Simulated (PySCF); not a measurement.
**C₄H₄F₂O₃: runs on many settings**

Aim: see how C₄H₄F₂O₃ (`C=C(OC(F)F)C(=O)O`) answers to the choice of functional, basis, grid and SCF options.

The runs use PySCF 2.14.0, with density-fitted response routines of our own; the level of theory stands in each step. All values are computed, except where a source is named. Atoms count from 0, in the outputs and in this text.

## Step 1: The starting structure

13 atoms, charge 0, multiplicity 1; geometry from: GFN2-xTB.

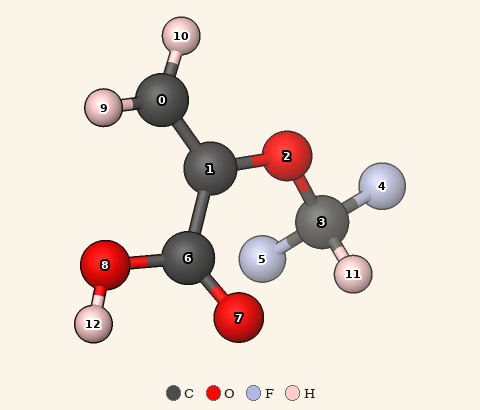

The starting geometry (carbon dark grey, oxygen red, fluorine light blue, hydrogen pink), atoms numbered.

## Step 2: Nuclear shieldings: PBE0/pcSseg-1

The job: settings as JSON, then the geometry in Å.

```
{"job": {"kind": "nmr", "xc": "PBE0", "basis": "pcSseg-1"}, "charge": 0, "multiplicity": 1}
C     -0.784587     1.722821    -0.502315
C     -0.208446     0.616485    -0.040304
O      1.133381     0.640962     0.276829
C      1.848120    -0.519529     0.303226
F      3.141233    -0.164606     0.307989
F      1.651965    -1.241786    -0.824735
C     -0.983803    -0.625830     0.241111
O     -0.615753    -1.514898     0.966790
O     -2.162401    -0.638355    -0.379288
H     -1.836500     1.742687    -0.713755
H     -0.206175     2.615587    -0.656314
H      1.659510    -1.176909     1.167418
H     -2.640931    -1.456143    -0.164379
```

Method: GIAO PBE0/pcSseg-1 NMR shielding, non-relativistic, gas phase.

Started as:

```
$ OMP_NUM_THREADS=1 python probes_run.py task.json out
```

One launch serves the whole session: the jobs run in the order shown.

The program printed:

```text
coarse grid: 12256 points
cycle   1  E = -579.1665055290  dE =  1.779e+00  |g| = 1.226e+00  |ddm| = 3.306e+00
cycle   2  E = -578.7034419854  dE =  4.631e-01  |g| = 2.040e+00  |ddm| = 1.971e+00
cycle   3  E = -579.4094585445  dE = -7.060e-01  |g| = 3.279e-01  |ddm| = 1.432e+00
cycle   4  E = -579.4277918548  dE = -1.833e-02  |g| = 1.034e-01  |ddm| = 2.667e-01
cycle   5  E = -579.4294635451  dE = -1.672e-03  |g| = 2.828e-02  |ddm| = 7.444e-02
cycle   6  E = -579.4296243819  dE = -1.608e-04  |g| = 1.003e-02  |ddm| = 2.758e-02
cycle   7  E = -579.4296450324  dE = -2.065e-05  |g| = 2.738e-03  |ddm| = 8.340e-03
cycle   8  E = -579.4296466927  dE = -1.660e-06  |g| = 6.389e-04  |ddm| = 2.259e-03
final grid: 123152 points
cycle   9  E = -579.5263926727  dE = -3.107e-05  |g| = 1.379e-02  |ddm| = 2.364e-02
cycle  10  E = -579.5263362099  dE =  5.646e-05  |g| = 2.245e-02  |ddm| = 2.171e-02
cycle  11  E = -579.5264245089  dE = -8.830e-05  |g| = 2.891e-03  |ddm| = 1.481e-02
cycle  12  E = -579.5264260194  dE = -1.510e-06  |g| = 3.673e-04  |ddm| = 1.910e-03
cycle  13  E = -579.5264260387  dE = -1.936e-08  |g| = 1.600e-04  |ddm| = 3.622e-04
cycle  14  E = -579.5264260435  dE = -4.774e-09  |g| = 5.061e-05  |ddm| = 1.334e-04
cycle  15  E = -579.5264260439  dE = -3.618e-10  |g| = 1.301e-05  |ddm| = 3.218e-05
converged SCF energy = -579.5264260439

GIAO shielding tensors (ppm)
atom      isotropic    diamagn.    paramagn.     s11        s22        s33       span
  0 C       67.953     253.739    -185.787    -40.619     80.256    164.220    204.839
  1 C       32.946     253.882    -220.935    -69.051     71.020     96.870    165.920
  2 O      166.924     398.620    -231.696    128.125    170.808    201.840     73.715
  3 C       64.875     236.972    -172.097     50.057     68.576     75.992     25.935
  4 F      277.400     468.199    -190.799    190.104    293.187    348.910    158.806
  5 F      266.930     474.935    -208.005    186.454    264.749    349.587    163.133
  6 C       19.048     250.395    -231.347    -82.290     61.287     78.147    160.437
  7 O      -89.719     403.359    -493.078   -315.696   -231.994    278.531    594.227
  8 O      134.421     391.864    -257.443    -10.461    160.933    252.793    263.253
  9 H       25.475      29.967      -4.492     22.981     23.948     29.495      6.513
 10 H       25.744      29.498      -3.753     22.769     24.361     30.102      7.333
 11 H       23.886      27.855      -3.969     19.266     24.629     27.764      8.498
 12 H       25.371      30.023      -4.651     20.288     22.191     33.634     13.346
```

Wall time 22 s (1 thread of Arm Neoverse V1, shared host); peak memory 0.76 GiB.

The references, computed at this level on geometries of the same kind, shield at (ppm): ¹H TMS 31.72, ¹³C TMS 186.9, ¹⁹F CFCl3 170.9, ¹⁷O H2O 336.1. Their shielding less the atom's gives the shift. The references are single molecules in the gas phase, so shifts against H2O, NH3, PH3, H3PO4 or CFCl3 are not on the usual liquid scales and can be off by tens of ppm. Atoms listed in one row are averaged.

```tsv
atoms	environment	σ (ppm)	δ (ppm)	δ scaled to CDCl3
C6	carboxylic acid carbon	19.0	167.9	161.9
C1	alkene carbon bearing oxygen	32.9	154.0	148.4
C3	sp3 CH bonded to 2 F and O	64.9	122.1	117.2
C0	β carbon of a C=C–C=O unit	68.0	119.0	114.2
H11	hydrogen on an sp3 CH bonded to 2 F and O	23.89	7.83	7.49
H12	hydrogen on an acid hydroxyl oxygen	25.37	6.35	–
H9	hydrogen on a β carbon of a C=C–C=O unit	25.47	6.24	5.99
H10	hydrogen on a β carbon of a C=C–C=O unit	25.74	5.97	5.74
O7	carbonyl oxygen	-89.7	425.8	–
O8	acid hydroxyl oxygen	134.4	201.7	–
O2	ether oxygen	166.9	169.2	–
F4, F5	fluorine of a CF2 group	272.2	-101.2	–
```

The scaled column applies a straight-line fit of computed shieldings to shifts measured in CDCl3; 19F shifts take a fit of their own (root-mean-square error 0.16 ppm for H, 1.9 ppm for C).

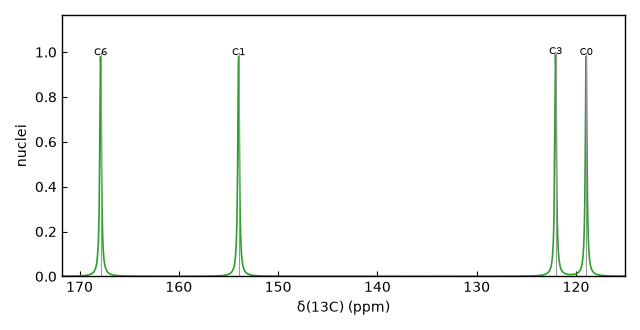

¹³C lines at the computed shifts, without couplings. Lines are broadened to a width of 0.20 ppm (Lorentzian).

Charges from the same density, by scheme (e):

```tsv
atoms	Mulliken	IAO	Hirshfeld	ESP fit
C0	-0.06	-0.31	-0.09	-0.52
C1	0.03	0.14	0.06	0.26
O2	-0.46	-0.33	-0.12	-0.32
C3	0.68	0.61	0.20	0.48
F4, F5	-0.29	-0.30	-0.11	-0.20
C6	0.50	0.51	0.20	0.57
O7	-0.42	-0.46	-0.25	-0.50
O8	-0.36	-0.47	-0.15	-0.57
```

Mulliken charges:

C0 -0.06; C1 0.03; O2 -0.46; C3 0.68; F4 -0.27; F5 -0.30; C6 0.50; O7 -0.42; O8 -0.36; H9 0.15; H10 0.14; H11 0.12; H12 0.25

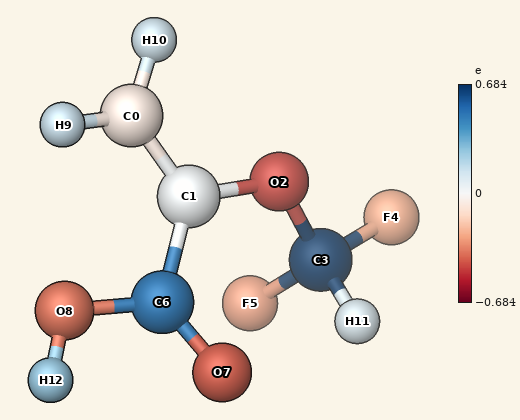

Mulliken charges, as colours on the atoms.

Mayer bond orders: C0–C1 1.87, C1–O2 0.97, O2–C3 0.99, C3–F4 1.02, C3–F5 0.96, C1–C6 0.94, C6–O7 1.90, C6–O8 1.15.

## Step 3: Ultraviolet spectrum: PBE0/def2-SVPD

Same as in step 2 but for these lines:

```diff
@@ -1,2 +1,2 @@
-{"job": {"kind": "nmr", "xc": "PBE0", "basis": "pcSseg-1"}, "charge": 0, "multiplicity": 1}
+{"job": {"kind": "uv", "xc": "PBE0", "basis": "def2-SVPD", "nstates": 6, "ntriplets": 2}, "charge": 0, "multiplicity": 1}
 C     -0.784587     1.722821    -0.502315
```

Method: TDDFT PBE0/def2-SVPD, vertical, gas phase, core orbitals frozen in the response.

The program printed:

```text
coarse grid: 12256 points
cycle   1  E = -578.8359544950  dE =  1.709e+00  |g| = 1.163e+00  |ddm| = 6.047e+00
cycle   2  E = -578.3817946280  dE =  4.542e-01  |g| = 1.964e+00  |ddm| = 4.045e+00
cycle   3  E = -579.0669008501  dE = -6.851e-01  |g| = 3.147e-01  |ddm| = 2.769e+00
cycle   4  E = -579.0846386180  dE = -1.774e-02  |g| = 9.682e-02  |ddm| = 5.251e-01
cycle   5  E = -579.0861993430  dE = -1.561e-03  |g| = 2.790e-02  |ddm| = 1.331e-01
cycle   6  E = -579.0863626032  dE = -1.633e-04  |g| = 9.029e-03  |ddm| = 5.904e-02
cycle   7  E = -579.0863795153  dE = -1.691e-05  |g| = 2.642e-03  |ddm| = 1.842e-02
cycle   8  E = -579.0863811533  dE = -1.638e-06  |g| = 5.910e-04  |ddm| = 5.707e-03
final grid: 123152 points
cycle   9  E = -579.1824289154  dE = -3.146e-05  |g| = 1.268e-02  |ddm| = 1.471e-01
cycle  10  E = -579.1823794064  dE =  4.951e-05  |g| = 2.058e-02  |ddm| = 4.311e-02
cycle  11  E = -579.1824576573  dE = -7.825e-05  |g| = 2.664e-03  |ddm| = 2.690e-02
cycle  12  E = -579.1824590079  dE = -1.351e-06  |g| = 3.436e-04  |ddm| = 3.173e-03
cycle  13  E = -579.1824590272  dE = -1.932e-08  |g| = 1.379e-04  |ddm| = 1.034e-03
cycle  14  E = -579.1824590308  dE = -3.625e-09  |g| = 4.803e-05  |ddm| = 2.847e-04
cycle  15  E = -579.1824590312  dE = -3.597e-10  |g| = 1.337e-05  |ddm| = 6.609e-05
converged SCF energy = -579.1824590312

Static polarisability (au): isotropic 63.175, principal 44.638 65.428 79.457

Singlet excitations
state   eV       nm        f      main configurations
  1   5.0338    246.3   0.01872   H-1->L 0.73, H->L 0.24
  2   5.6695    218.7   0.19171   H->L 0.71, H-1->L 0.23
  3   7.1539    173.3   0.06317   H-2->L 0.67, H->L+1 0.17
  4   7.2603    170.8   0.00757   H->L+1 0.74, H-3->L 0.12, H-2->L 0.08
  5   7.3355    169.0   0.01540   H-3->L 0.72, H-2->L 0.12
  6   7.9388    156.2   0.04031   H->L+2 0.86

Triplet excitations (Tamm-Dancoff, eV): 3.4704 4.6580
```

Run time: 41 s. Hardware: 1 thread of Arm Neoverse V1, shared host; peak memory 0.9 GiB.

The orbitals next to the gap, with their largest atomic shares:

```tsv
orbital	eV	atoms
HOMO−3	-10.57	O2 27 %, C3 14 %, F5 14 %
HOMO−2	-10.05	O7 42 %, O8 39 %, C6 11 %
HOMO−1	-8.93	O7 59 %, O8 10 %, C6 8 %
HOMO	-8.04	C0 31 %, C1 24 %, O2 23 %
LUMO	-1.89	C0 25 %, C6 20 %, O7 18 %
LUMO+1	0.19	O8 38 %, H12 21 %, C6 14 %
LUMO+2	1.06	C0 19 %, C3 12 %, O2 11 %
```

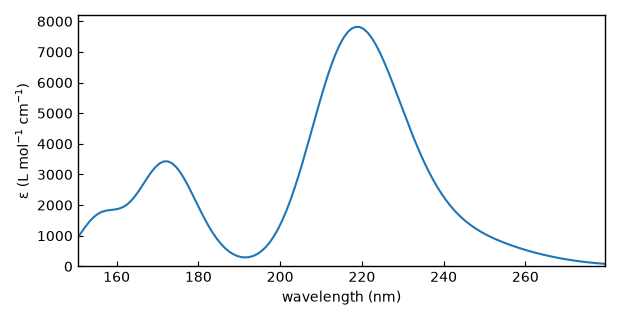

Absorption spectrum: each of the 6 states is a Gaussian band of 0.4 eV half-width at 1/e. Beyond the last state computed it falls off for lack of states.

Ground-state properties from the same run:

```tsv
property	computed
dipole moment (D)	3.25
polarisability (Å³)	9.36
HOMO–LUMO gap (eV)	6.15
−ε(HOMO) (eV)	8.04
```

(Continued in part 2 of 2.)
